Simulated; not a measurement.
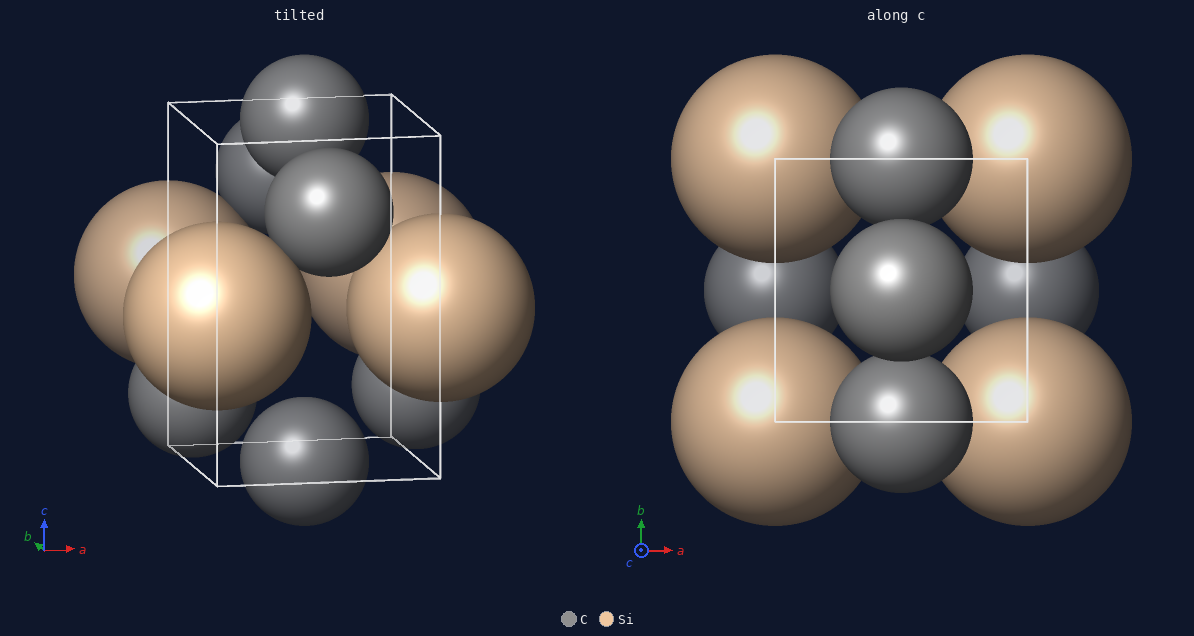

The crystal in a space-filling representation, seen slightly off an axis and along the c axis. The conventional unit cell is outlined; an atom on or near a face, edge or corner is repeated at each equivalent position.

SiC3, space group Pmm2 (No. 25), a = 2.687 Å, b = 2.796 Å, c = 4.090 Å, α = 90.00°, β = 90.00°, γ = 90.00°. The structure comes from a structure type filled with these elements by a generator (whether the compound takes this form wasn't checked). The cell was then strained or its atoms displaced on purpose. It went into a calculation with the program.

This one geometry was computed with an electronic-structure code (DFT, plane waves, PAW) at three levels of theory: r2SCAN, PBE and HSE06. It was relaxed with r2SCAN and then strained.

> Which level gives the highest pressure at this volume, and what does that say about its equilibrium volume?

Highest: PBE (15.3 GPa), which points to the largest equilibrium volume. Lowest, with the smallest volume: HSE06 (8.9 GPa). Levels within 0.5 GPa of each other can't be told apart.

> How does the band gap change with the level of theory?

PBE: a gap of 0.85 eV, indirect; r2SCAN: a gap of 1.12 eV, indirect; HSE06: a gap of 1.84 eV, indirect.

> Collect the results in a table.

| level | cutoff (eV) | k-mesh of the run's cell | gap (eV) | pressure (GPa) |
| --- | --- | --- | --- | --- |
| r2SCAN | 500 | 10×10×6 | 1.12 | 12.2 |
| PBE | 420 | 10×10×6 | 0.85 | 15.3 |
| HSE06 | 420 | 6×6×4 | 1.84 | 8.9 |

Gaps are taken on the k-mesh, the band path or extra points of each run.

Wall time of the runs with 4 atoms in the input: PBE single point, 2.1 s; r2SCAN single point, 4.4 s; HSE06 single point, 19 s. They ran on 4 threads (processor not recorded). The times give a sense of scale, and aren't a controlled comparison. The program was a development build.
